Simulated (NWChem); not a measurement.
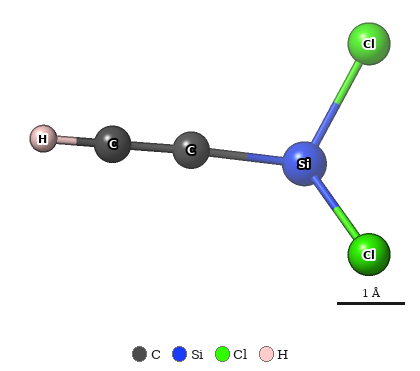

*The structure as given in the input (ball-and-stick view, seen at a tilt).*

Run report: C2HCl2Si, optimise calculation

- system: C2HCl2Si, multiplicity 2, SMILES C#C[Si](Cl)Cl
- method: B3LYP/def2-SVP, UKS (NWChem 7.3.0)

The geometry comes from this level: PBE0-D4/def2-TZVP.

**Input**
```
start test
title "C2HCl2Si B3LYP"
memory total 2200 mb

geometry units angstroms
   C     1.324500    0.483500    1.111500
   C     0.521500    0.095400    0.297200
   Si   -0.504400   -0.583800   -1.021800
   Cl   -1.914000   -1.830600   -0.226100
   Cl   -1.406000    0.937000   -2.046300
   H     2.020400    0.834500    1.839400
end

basis spherical bse
   C library def2-SVP
   Si library def2-SVP
   Cl library def2-SVP
   H library def2-SVP
end

dft
   xc b3lyp
   mult 2
   grid fine
   convergence energy 1e-07
   iterations 100
   mulliken
   print low
end

driver
   maxiter 60
end

freq
   temp 3 298.15 600 900
end

task dft optimize
task dft frequencies
```

Command:
```bash
nwchem test.nw > test.out
```

**What the program printed**
```
Northwest Computational Chemistry Package (NWChem) 7.3.0
             --------------------------------------------------------

           Job information
           ---------------

    nwchem branch   = 7.3.0
    use scalapack   = T
    input           = test.nw
    prefix          = test.
    data base       = ./test.db
    status          = startup
    nproc           =        1

           Memory information
           ------------------

    heap     =     72089600 doubles =      550.0 Mbytes
    stack    =     72089597 doubles =      550.0 Mbytes
    global   =    144179200 doubles =     1100.0 Mbytes (distinct from heap & stack)
    total    =    288358397 doubles =     2200.0 Mbytes
    verify   = yes
    hardfail = no

           Directory information
           ---------------------

  0 permanent = .
  0 scratch   = .

                                NWChem Input Module
                                -------------------

                                  C2HCl2Si B3LYP
                                  --------------

 Scaling coordinates for geometry "geometry" by  1.889725989
 (inverse scale =  0.529177249)

 CS  symmetry detected

          ------
          auto-z
          ------
 !! There are insufficient internal variables: expected    11 got    12
 !! Either AUTOZ failed or your geometry has changed so much that the
 !! coordinates should be regenerated.
 ------------------------------------------------------------------------
 geom_binvr: #indep variables incorrect             1100012
 ------------------------------------------------------------------------
 ------------------------------------------------------------------------
  current input line :
    12: end
 ------------------------------------------------------------------------
 ------------------------------------------------------------------------
 There is an error related to the specified geometry
 ------------------------------------------------------------------------

0:geom_binvr: #indep variables incorrect:Received an Error in Communication
  Errorcode: 1100012
```

**Outcome**

- outcome: refused by the program
- hardware: 1 thread of INTEL XEON PLATINUM @ 2.10GHz (Emerald Rapids), 24 GiB of memory available, shared host

**Diagnosis**

The program refused the input: “geom_binvr: #indep variables incorrect”

Cost: the NWChem run behind this (6 atoms in its input) lasted 0.54 s of wall time on one thread of Intel Xeon Platinum 8581C (Emerald Rapids). The machine was shared with other jobs.
